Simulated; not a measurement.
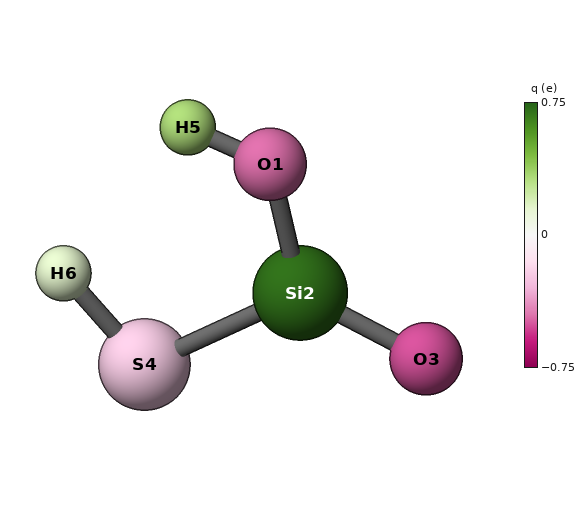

Atoms are coloured by their Mulliken charges. Computed geometry: PBE0-D4/def2-TZVP optimisation. No frequency run is at hand to confirm it as a minimum. Level of theory: RKS PBE0-D4/def2-TZVP.

Give the Mulliken charges atom by atom.

| atom | value (e) |
| --- | --- |
| O1 | −0.46 |
| Si2 | 0.71 |
| O3 | −0.51 |
| S4 | −0.22 |
| H5 | 0.33 |
| H6 | 0.16 |

Mulliken values depend strongly on the basis set and can even reverse the polarity of a bond.

Run time: the PBE0-D4/def2-TZVP run behind this (6 atoms in its input) took 47 s on 2 threads of Arm Neoverse V2. The host was shared, and the program was a development build.
